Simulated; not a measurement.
**Saddle-point search, with input and output: CH4BrClMg (part 2 of 3)**

Continued. System: CH4BrClMg. Method: RHF/def2-SVP. The run did not end well. The run did not end well; see the last part.

Geometry of the input (Å):
```
Mg -0.4245  -0.8818  -0.6910
C  0.7668  -0.0224  0.7848
Cl -1.0881  -2.4088  -2.0906
H  -0.7097  1.2934  -0.0824
Br -1.7829  1.6234  -1.1792
H  0.3482  0.7705  1.4074
H  1.0450  -0.7520  1.4315
H  1.7845  0.3339  0.3597
```

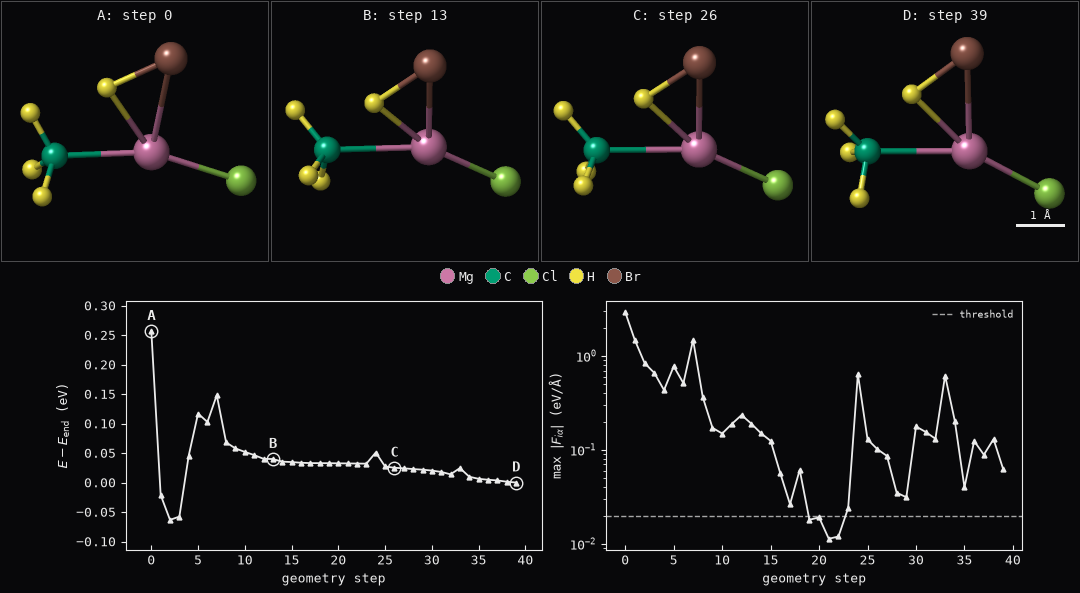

Frames of the saddle-point search (ball-and-stick view, seen at a tilt) above the curves, on which the letters mark them (the first geometry is step 0 here and step 1 in the log).

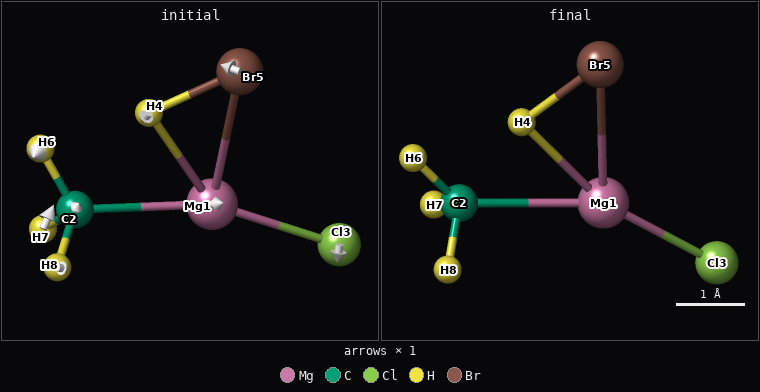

Before (left) and after (right) the saddle-point search, at one scale (ball-and-stick view, seen at a tilt). The white arrows give the displacements, at true length. The relaxation stopped without meeting its thresholds, so the last structure isn't shown to be converged. The energy falls by 0.257 eV in 39 geometry steps. The largest force component goes from 2.9 to 0.062 eV/Å. The atom that moves furthest after the best rigid fit is H7 (0.40 Å). By element the largest moves are H 0.40 Å, Br 0.34 Å, Cl 0.29 Å, Mg 0.22 Å, C 0.18 Å. Among the contacts that change: Mg1–H4 2.277 → 2.111 Å, Mg1–Br5 2.891 → 2.738 Å, Mg1–C2 2.082 → 2.183 Å, C2–H7 1.014 → 1.098 Å. Among the angles that change: Cl3–Mg1–H4 143.6° → 164.8°, Cl3–Mg1–Br5 110.9° → 130.4°, Mg1–C2–H6 119.0° → 134.5°. (Atoms are counted from 1 in the order of the input.)

```
Error: the saddle search did not converge after 40 steps: max|allowed force component| = 6.21e-2 eV/Å (threshold 2.0e-2). At the last step the curvature along the mode is -5.443 eV/Å² (extrapolated from the last rotation, not read by a force call), negative, as on the way to a saddle point. To go on, set a larger `saddle.max_steps` (a set value also replaces the default of 250 for a search that goes on from a second negative curvature), or search again from the last step's geometry and mode. From 1 of its steps this search moved with no negative curvature along its mode to follow. A search started from a geometry of this one does not count those moves and, where it converges, warns only of its own. With `saddle.order_check` unset, a search from the last step can check the order less strictly than this one. `saddle.order_check: true` asks for the full check and warns where it cannot tell. Where this run's directory can be resumed (`checkpoint.write`), a resume goes on for up to `saddle.max_steps` more
F+E_penalty+E_count at the last step = -89014.58555905 eV
to start another search from the last step: its geometry and its mode (saddle.mode_guess, Cartesian), with saddle.order_check: true (the message says why):
  atoms:
    - { symbol: Mg, position_ang: [-0.48493432, -0.79560843, -0.88743934] }
    - { symbol: C, position_ang: [0.67916836, 0.11477660, 0.71886753] }
    - { symbol: Cl, position_ang: [-0.84700690, -2.58089351, -2.14030244] }
    - { symbol: H, position_ang: [-0.58348774, 1.10259171, 0.03138846] }
    - { symbol: Br, position_ang: [-1.74548926, 1.63475830, -0.85658276] }
    - { symbol: H, position_ang: [0.58727178, 1.03232957, 1.30826477] }
    - { symbol: H, position_ang: [0.63677426, -0.69268105, 1.46106066] }
    - { symbol: H, position_ang: [1.69700381, 0.14094380, 0.30486613] }
  mode_guess:
    - [0.21025882, -0.17627812, 0.14404915]
    - [0.12886301, -0.25366706, 0.01507210]
    - [-0.04781448, 0.01191107, -0.05928001]
    - [-0.49595404, 0.57613405, -0.19043932]
    - [-0.04013412, 0.12827385, 0.00182461]
    - [-0.12494442, -0.11695245, -0.17034500]
    - [0.23904334, -0.09004473, 0.17485296]
    - [0.13068189, -0.07937662, 0.08426551]
  order_check: true
```

Trajectory as extended XYZ (Å, eV, eV/Å), 40 frames, from step=1 to step=40
```
8
Properties=species:S:1:pos:R:3:forces:R:3 step=1 energy=-89014.32883
Mg   -0.4245   -0.8818   -0.6910    0.0600  -0.1575  -0.1714
C     0.7668   -0.0224    0.7848    1.0102   2.9199  -2.5817
Cl   -1.0881   -2.4088   -2.0906   -0.2140  -0.4933  -0.3970
H    -0.7097    1.2934   -0.0824   -1.7103   0.8836  -1.6708
Br   -1.7829    1.6234   -1.1792    1.6601  -0.4768   1.7556
H     0.3482    0.7705    1.4074    0.1864   0.2900   0.1160
H     1.0450   -0.7520    1.4315    0.7556  -2.7597   2.4167
H     1.7845    0.3339    0.3597   -1.7479  -0.2062   0.5327
8
Properties=species:S:1:pos:R:3:forces:R:3 step=2 energy=-89014.60681
Mg   -0.4194   -0.9221   -0.7085   -0.0303  -0.0335  -0.1552
C     0.7507   -0.0077    0.7633    0.0277   1.4650  -0.2869
Cl   -1.0953   -2.4666   -2.0942   -0.1603  -0.4040  -0.2981
H    -0.6388    1.2569   -0.0805   -1.0874   0.6691  -0.9228
Br   -1.6823    1.6358   -1.1040    0.8807  -0.2415   0.9059
H     0.3841    0.8042    1.4099   -0.2922  -0.2849   0.1422
H     0.9924   -0.8214    1.4229    0.6269  -0.4063   0.4946
H     1.6478    0.4772    0.3312    0.0350  -0.7639   0.1201
8
Properties=species:S:1:pos:R:3:forces:R:3 step=3 energy=-89014.64889
Mg   -0.4334   -0.9061   -0.7247   -0.0225  -0.0851  -0.1337
C     0.7253    0.0443    0.7510    0.3243   0.2444   0.1731
Cl   -1.0895   -2.4963   -2.0785   -0.1190  -0.3256  -0.2272
H    -0.6141    1.2276   -0.0794   -0.8389   0.6404  -0.7110
Br   -1.6496    1.6516   -1.0794    0.5830  -0.1581   0.6232
H     0.3168    0.7930    1.4539    0.2596  -0.1531  -0.1999
H     1.0206   -0.7954    1.3785    0.1136  -0.2061   0.2865
H     1.6632    0.4376    0.3187   -0.3002   0.0431   0.1889
8
Properties=species:S:1:pos:R:3:forces:R:3 step=4 energy=-89014.64332
Mg   -0.4363   -0.9177   -0.7328   -0.0511  -0.0277  -0.1279
C     0.7133    0.0481    0.7461    0.2105   0.3193   0.2304
Cl   -1.0913   -2.5217   -2.0755   -0.0975  -0.2879  -0.1902
H    -0.5854    1.2123   -0.0771   -0.6596   0.5318  -0.4993
Br   -1.6157    1.6577   -1.0565    0.3347  -0.0487   0.3650
H     0.3314    0.7957    1.4601    0.0053  -0.2058  -0.0851
H     0.9983   -0.8095    1.3590    0.2806  -0.0438   0.1996
H     1.6250    0.4913    0.3168   -0.0228  -0.2372   0.1075
8
Properties=species:S:1:pos:R:3:forces:R:3 step=5 energy=-89014.53983
Mg   -0.4497   -0.9403   -0.7575   -0.1310   0.0942  -0.0981
C     0.6697    0.0840    0.7296    0.2736   0.0191   0.4335
Cl   -1.0934   -2.6004   -2.0545   -0.0271  -0.1472  -0.0715
H    -0.5036    1.1695   -0.0703   -0.1507   0.1798   0.0416
Br   -1.5155    1.6884   -0.9925   -0.4333   0.3478  -0.3886
H     0.3123    0.7822    1.5021   -0.1583  -0.2923  -0.0729
H     0.9740   -0.8187    1.2776    0.3989   0.2072   0.1096
H     1.5454    0.5915    0.3057    0.2278  -0.4085   0.0466
8
Properties=species:S:1:pos:R:3:forces:R:3 step=6 energy=-89014.46866
Mg   -0.4780   -0.9330   -0.7815   -0.1752   0.0894  -0.0750
C     0.6381    0.1167    0.7239    0.3180  -0.2343   0.5048
Cl   -1.0910   -2.6745   -2.0086    0.0345   0.0340   0.0428
H    -0.4506    1.1271   -0.0856    0.1128  -0.0587   0.2988
Br   -1.4420    1.7470   -0.9713   -0.7762   0.5385  -0.7344
H     0.2765    0.7263    1.5676   -0.0801  -0.2698  -0.2074
H     0.9935   -0.8183    1.1822    0.3270   0.1707   0.1095
H     1.4927    0.6649    0.3134    0.2392  -0.2697   0.0610
8
Properties=species:S:1:pos:R:3:forces:R:3 step=7 energy=-89014.48295
Mg   -0.5347   -0.8860   -0.8097   -0.1303  -0.1505  -0.1048
C     0.6297    0.1336    0.7334    0.2209  -0.3959   0.2730
Cl   -1.0819   -2.7515   -1.9229    0.0843   0.3253   0.1714
H    -0.4507    1.0748   -0.1354    0.2504   0.0405   0.3722
Br   -1.3991    1.8533   -1.0109   -0.5003   0.1924  -0.5127
H     0.2532    0.6245    1.6427   -0.0621  -0.2562  -0.1937
H     1.0575   -0.8376    1.0596   -0.0136   0.3554   0.0401
H     1.4653    0.7451    0.3833    0.1507  -0.1110  -0.0455
8
Properties=species:S:1:pos:R:3:forces:R:3 step=8 energy=-89014.43746
Mg   -0.5568   -0.8550   -0.8128    0.0294  -0.1014  -0.0149
C     0.6571    0.1286    0.7250   -0.5686   0.3360  -0.8293
Cl   -1.0687   -2.7464   -1.8674   -0.0014   0.1714   0.0474
H    -0.4529    1.1056   -0.1310    0.0298   0.2379   0.0764
Br   -1.4025    1.8752   -1.0507   -0.1463  -0.1085  -0.1386
H     0.2190    0.4805    1.6424   -0.2115   0.8834   0.3847
H     1.0650   -0.7859    1.0702    0.8899  -1.4819   0.1079
H     1.4792    0.7537    0.3644   -0.0214   0.0632   0.3664
8
Properties=species:S:1:pos:R:3:forces:R:3 step=9 energy=-89014.51750
Mg   -0.5621   -0.8611   -0.8148    0.0086  -0.0192  -0.0261
C     0.6461    0.1110    0.7314   -0.1386   0.3638  -0.1847
Cl   -1.0747   -2.7491   -1.8710    0.0017   0.1514   0.0444
H    -0.4480    1.1007   -0.1261    0.0524   0.1841   0.0122
Br   -1.4049    1.8640   -1.0499   -0.1465  -0.1033  -0.1258
H     0.2167    0.5676    1.6284    0.0030  -0.2418   0.0832
H     1.0965   -0.8383    1.0177    0.1434  -0.2567   0.2879
H     1.4697    0.7615    0.4245    0.0762  -0.0783  -0.0910
8
Properties=species:S:1:pos:R:3:forces:R:3 step=10 energy=-89014.52781
Mg   -0.5621   -0.8573   -0.8152    0.0028  -0.0090  -0.0102
C     0.6453    0.1176    0.7292   -0.0720   0.0879  -0.0429
Cl   -1.0738   -2.7457   -1.8683   -0.0012   0.1365   0.0358
H    -0.4439    1.1071   -0.1317    0.0312   0.1719   0.0256
Br   -1.4115    1.8611   -1.0563   -0.1229  -0.1123  -0.1171
H     0.2195    0.5487    1.6410    0.0162  -0.0791  -0.0138
H     1.0926   -0.8365    1.0255    0.1095  -0.1369   0.1152
H     1.4730    0.7613    0.4161    0.0364  -0.0591   0.0074
8
Properties=species:S:1:pos:R:3:forces:R:3 step=11 energy=-89014.53364
Mg   -0.5632   -0.8523   -0.8154   -0.0046   0.0241   0.0089
C     0.6433    0.1226    0.7285    0.0457  -0.1223   0.0949
Cl   -1.0740   -2.7398   -1.8648   -0.0063   0.1061   0.0208
H    -0.4381    1.1164   -0.1383   -0.0008   0.1494   0.0199
Br   -1.4233    1.8528   -1.0673   -0.0740  -0.1326  -0.0855
H     0.2247    0.5362    1.6531    0.0194  -0.0109  -0.0925
H     1.0915   -0.8391    1.0251    0.0183   0.0225  -0.0108
H     1.4785    0.7594    0.4192    0.0023  -0.0362   0.0444
8
Properties=species:S:1:pos:R:3:forces:R:3 step=12 energy=-89014.53900
Mg   -0.5653   -0.8448   -0.8144   -0.0176   0.0913   0.0261
C     0.6423    0.1280    0.7292    0.1333  -0.1891   0.1459
Cl   -1.0752   -2.7300   -1.8593   -0.0138   0.0525  -0.0020
H    -0.4278    1.1285   -0.1443   -0.0355   0.0898   0.0048
Br   -1.4402    1.8351   -1.0835   -0.0068  -0.1511  -0.0380
H     0.2325    0.5241    1.6651   -0.0059   0.0315  -0.1075
H     1.0861   -0.8436    1.0152   -0.0333   0.1055  -0.0798
H     1.4868    0.7589    0.4321   -0.0206  -0.0303   0.0505
8
Properties=species:S:1:pos:R:3:forces:R:3 step=13 energy=-89014.54540
Mg   -0.5677   -0.8260   -0.8075   -0.0122   0.1759   0.0230
C     0.6511    0.1382    0.7343    0.0777  -0.2350   0.0451
Cl   -1.0801   -2.7040   -1.8486   -0.0285  -0.0471  -0.0391
H    -0.4190    1.1494   -0.1464   -0.0561  -0.0139  -0.0643
Br   -1.4720    1.7930   -1.1163    0.1049  -0.1581   0.0773
H     0.2287    0.5073    1.6741    0.0773   0.0841  -0.0587
H     1.0815   -0.8489    0.9917   -0.1064   0.0960  -0.0574
H     1.5167    0.7473    0.4589   -0.0567   0.0982   0.0741
8
Properties=species:S:1:pos:R:3:forces:R:3 step=14 energy=-89014.54572
Mg   -0.5687   -0.8179   -0.8078   -0.0171   0.1906   0.0181
C     0.6603    0.1365    0.7329   -0.0424   0.0329   0.0891
Cl   -1.0895   -2.6896   -1.8512   -0.0277  -0.0838  -0.0459
H    -0.4112    1.1531   -0.1537   -0.0473  -0.0884  -0.0230
Br   -1.4857    1.7613   -1.1317    0.1159  -0.1066   0.0812
H     0.2567    0.5047    1.6774   -0.1376   0.0692   0.0496
H     1.0608   -0.8615    0.9894    0.0870   0.1205  -0.1213
H     1.5166    0.7698    0.4848    0.0693  -0.1344  -0.0478
8
Properties=species:S:1:pos:R:3:forces:R:3 step=15 energy=-89014.55014
Mg   -0.5675   -0.8227   -0.8074   -0.0081   0.1506   0.0110
C     0.6568    0.1351    0.7350   -0.0154  -0.0275  -0.0024
Cl   -1.0869   -2.6969   -1.8529   -0.0242  -0.0472  -0.0333
H    -0.4189    1.1470   -0.1484   -0.0226  -0.0304  -0.0321
Br   -1.4747    1.7765   -1.1203    0.0714  -0.1107   0.0529
H     0.2394    0.5136    1.6707   -0.0251   0.0348   0.0325
H     1.0747   -0.8532    0.9909    0.0065   0.0288  -0.0181
H     1.5165    0.7569    0.4726    0.0175   0.0016  -0.0106
8
Properties=species:S:1:pos:R:3:forces:R:3 step=16 energy=-89014.55087
Mg   -0.5670   -0.8214   -0.8071   -0.0042   0.1249   0.0063
C     0.6580    0.1343    0.7364   -0.0264   0.0038  -0.0235
Cl   -1.0892   -2.6946   -1.8548   -0.0217  -0.0396  -0.0288
H    -0.4203    1.1461   -0.1486   -0.0122  -0.0216  -0.0267
Br   -1.4748    1.7723   -1.1203    0.0562  -0.0930   0.0433
H     0.2370    0.5165    1.6695   -0.0050   0.0134   0.0275
H     1.0773   -0.8523    0.9915    0.0049  -0.0017   0.0130
H     1.5182    0.7553    0.4734    0.0084   0.0139  -0.0111
8
Properties=species:S:1:pos:R:3:forces:R:3 step=17 energy=-89014.55202
Mg   -0.5652   -0.8175   -0.8068    0.0044   0.0441  -0.0027
C     0.6612    0.1318    0.7396   -0.0418   0.0562  -0.0370
Cl   -1.0966   -2.6875   -1.8611   -0.0138  -0.0162  -0.0157
H    -0.4228    1.1448   -0.1511    0.0026   0.0029  -0.0052
Br   -1.4758    1.7592   -1.1212    0.0186  -0.0397   0.0149
H     0.2349    0.5222    1.6682    0.0192  -0.0215   0.0059
H     1.0833   -0.8508    0.9982    0.0130  -0.0407   0.0511
H     1.5202    0.7541    0.4743   -0.0022   0.0150  -0.0114
8
Properties=species:S:1:pos:R:3:forces:R:3 step=18 energy=-89014.55261
Mg   -0.5636   -0.8157   -0.8079    0.0054  -0.0042  -0.0075
C     0.6617    0.1317    0.7403    0.0092   0.0044  -0.0259
Cl   -1.1031   -2.6826   -1.8675   -0.0062  -0.0004  -0.0053
H    -0.4225    1.1442   -0.1505    0.0081  -0.0012   0.0071
Br   -1.4760    1.7479   -1.1219   -0.0098   0.0034  -0.0077
H     0.2361    0.5250    1.6672    0.0004  -0.0045   0.0242
H     1.0866   -0.8489    1.0069   -0.0042  -0.0077   0.0264
H     1.5201    0.7546    0.4734   -0.0030   0.0102  -0.0112
8
Properties=species:S:1:pos:R:3:forces:R:3 step=19 energy=-89014.55270
Mg   -0.5614   -0.8158   -0.8093    0.0032  -0.0249  -0.0061
C     0.6632    0.1308    0.7409   -0.0335   0.0384   0.0532
Cl   -1.1069   -2.6799   -1.8725   -0.0015   0.0079  -0.0001
H    -0.4227    1.1431   -0.1489   -0.0095   0.0035  -0.0005
Br   -1.4762    1.7431   -1.1226   -0.0019   0.0094  -0.0004
H     0.2371    0.5272    1.6693    0.0330  -0.0148  -0.0613
H     1.0872   -0.8478    1.0154    0.0143  -0.0069   0.0030
H     1.5190    0.7555    0.4679   -0.0040  -0.0127   0.0121
```

Cost: the run behind this (8 atoms in its input) lasted 74 s of wall time on 4 threads of Arm Neoverse V2. Launch command: `dft run in.yaml --threads 4 --pin off --events-out ev --progress --plain --max-ram 9574MiB`. The host was shared with other jobs. The program was a development build.
